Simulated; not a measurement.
# States layer by layer in 2H-MoTe₂ bilayer, 2H (AA')

The density of states of 2H-MoTe₂ bilayer, 2H (AA'), projected onto the atoms of each layer (PBEsol-D3(BJ), 18 × 18 k-points in the plane). Symbols along the top name the layers, the dashed line is the valence edge. The brightest or darkest 1 % of values share one colour.

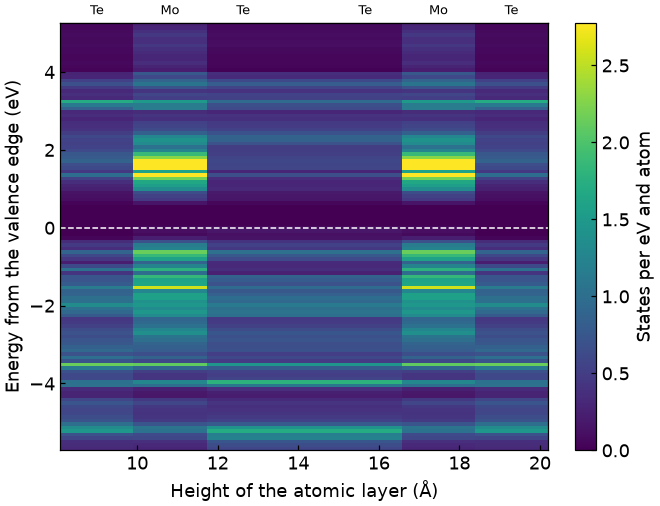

On this mesh of k-points the gap is 0.65 eV, and no layer has states in it. In the top 1 eV of the valence band the Mo layers at 10.8 and 17.5 Å have the most states per atom (0.94 per eV), in the lowest 1 eV of the conduction band the Mo layers at 10.8 and 17.5 Å (1.67). Spin–orbit coupling is left out.

Unless a measurement is named, the values are calculated.

Measured cost: 39 s on 4 threads of Arm Neoverse V2, shared host (SCF, bands and DOS, PBEsol-D3(BJ), Te2Mo, 6 atoms, k-mesh 18×18×1, cutoff 420 eV).
